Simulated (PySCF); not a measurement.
## Electronic structure of C$_{4}$H$_{6}$F$_{2}$O$_{2}$Si in real space

```yaml
atoms:
  - { symbol: C, position_ang: [-2.6131, 0.4328, 0.1292] }
  - { symbol: O, position_ang: [-1.7188, -0.6319, 0.4031] }
  - { symbol: C, position_ang: [-0.4195, -0.4059, 0.1949] }
  - { symbol: C, position_ang: [0.5485, -1.3065, 0.3621] }
  - { symbol: C, position_ang: [1.9265, -0.8029, 0.0611] }
  - { symbol: F, position_ang: [2.4886, -1.4979, -1.0103] }
  - { symbol: Si, position_ang: [1.5579, 1.0389, -0.3532] }
  - { symbol: F, position_ang: [1.8265, 1.4802, -1.8656] }
  - { symbol: O, position_ang: [-0.0632, 0.8643, -0.1812] }
  - { symbol: H, position_ang: [-3.6048, 0.0409, 0.3437] }
  - { symbol: H, position_ang: [-2.5511, 0.7398, -0.9176] }
  - { symbol: H, position_ang: [-2.4052, 1.2947, 0.7677] }
  - { symbol: H, position_ang: [0.3584, -2.3286, 0.6237] }
  - { symbol: H, position_ang: [2.6175, -0.9793, 0.8922] }
  - { symbol: H, position_ang: [2.0474, 2.0693, 0.5284] }
```

Geometry: GFN2-xTB.

All numbers below come from PBE0/pcSseg-1, SCF density, gas phase, non-relativistic in PySCF.

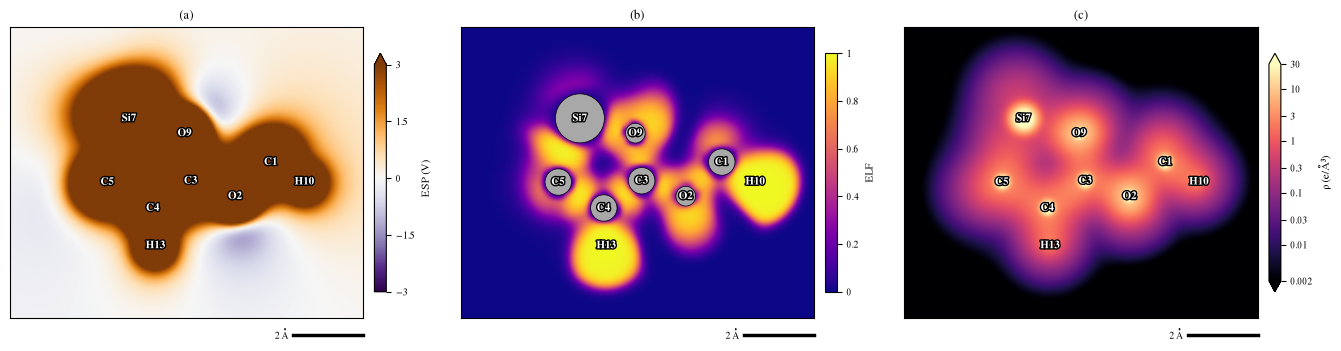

Figure 1. (a) molecular electrostatic potential; (b) ELF; (c) electron density on the plane of atoms C3, C4 and C5. Grey discs cover the atomic cores in the ELF map.

Read the bonding off the picture.

The section cuts through C, O, Si and H sites. C–C (1.33 Å): ρ is about 2.3 e/Å³ halfway; the ELF peaks at about 0.90 between the atoms; a short, multiple covalent bond. C–O (1.34 Å): ρ at the midpoint is about 2.5 e/Å³; the ELF peaks at about 0.90 between the atoms: a shared but strongly polarised pair. Si–O (1.64 Å): the density is about 1.2 e/Å³ at the midpoint; the ELF peaks at about 0.90 between the atoms, as expected for a shared but strongly polarised pair. C–Si (1.92 Å): the density is about 0.96 e/Å³ at the midpoint; the ELF peaks at about 1 between the atoms; a shared electron pair. C–H (1.07 Å): ρ at the midpoint is about 2 e/Å³; the ELF climbs to about 1 towards the hydrogen, as it does in any bond to H: a covalent bond by its length. The ELF also peaks beside O2 and O9, away from the bonds: lone-pair regions. In this plane, outside the dense part of the molecule, the potential is most negative (−1.3 V) near O2.

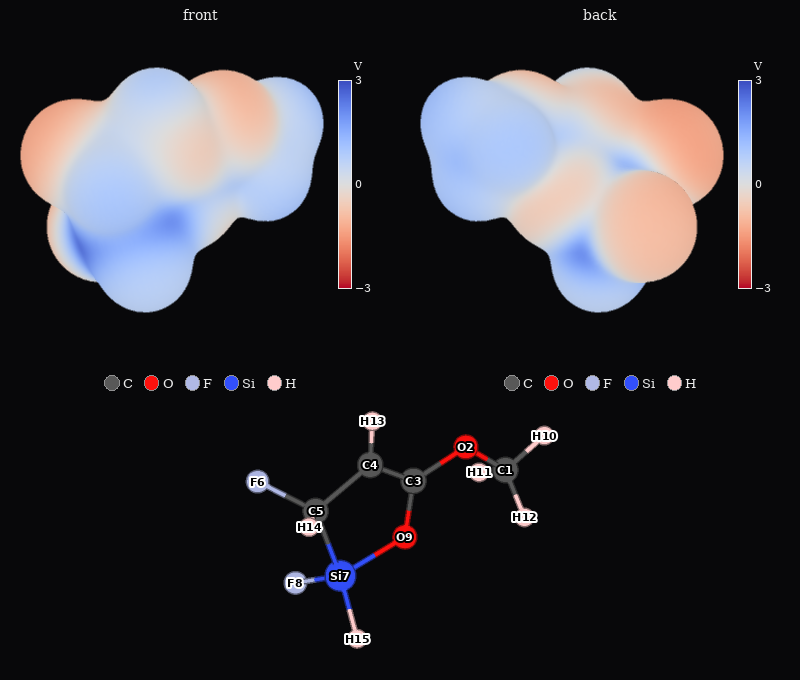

Figure 2. The molecular electrostatic potential painted on the density surface at 0.002 e/bohr³, seen from the front and from behind; the colour scale runs from red (negative) to blue (positive). The bare structure is drawn below in the same view.

Describe the electrostatic potential map.

The most negative region (about −1.3 V) lies over F6, the most positive (about +2.1 V) over Si7.

What dipole moment does the calculation give?

Its dipole moment is 3.22 D.

The PBE0/pcSseg-1 NMR shielding run behind this (15 atoms in its input) took 68 s of wall time on one thread of Arm Neoverse N1, with a peak memory of 0.83 GiB. The host was shared, so the time is rough.
